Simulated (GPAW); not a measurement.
# Which band structure is which?

PbCl₂ and PbI₂ in single layers of one structure, both computed with PBE in GPAW. They differ in one element alone, Cl and I, which stand in one column of the periodic table. Each panel has its zero at its own valence-band top.

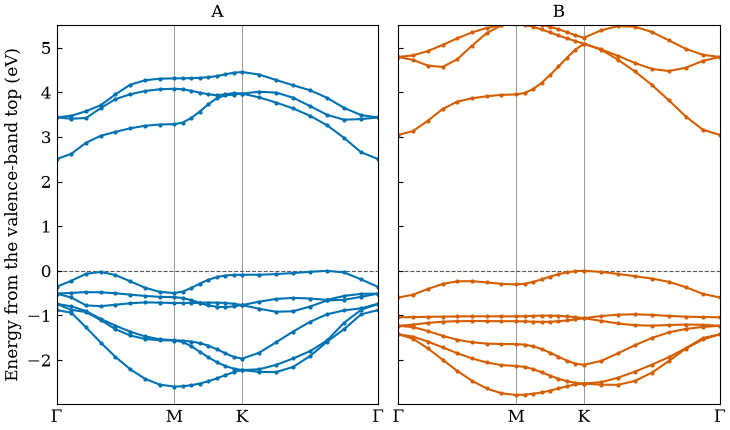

**Which panel shows which compound? The gap falls down the column in these runs.**

A is PbI₂ and B is PbCl₂.

| compound | a (Å) | gap on the path (eV) | kind | valence top | conduction bottom |
| --- | --- | --- | --- | --- | --- |
| PbCl₂ | 4.38 | 3.04 | indirect | K | Γ |
| PbI₂ | 4.67 | 2.50 | indirect | between Γ and K (about 38 % of the way from Γ) | Γ |

Both gaps are indirect on this path. Spin–orbit coupling is left out, which matters most for the heaviest of them.

Wall times in the study that this comes from, which may hold more runs than are used here (GPAW, PBE, 3 atoms, cutoff 450 eV), on shared hosts:

| run | formula | k-mesh | hardware | wall time |
| --- | --- | --- | --- | --- |
| SCF | PbCl2 | 9×9×1 | 8 MPI ranks of Arm Neoverse V1 | 8.7 s |
| bands | PbCl2 | – | 8 MPI ranks of Arm Neoverse V1 | 15 s |
| SCF | PbI2 | 9×9×1 | 8 MPI ranks of Arm Neoverse V2 | 8.3 s |
| bands | PbI2 | – | 8 MPI ranks of Arm Neoverse V2 | 13 s |

Each time is that of one step. Some steps read the files of earlier runs, which need not all be listed here.
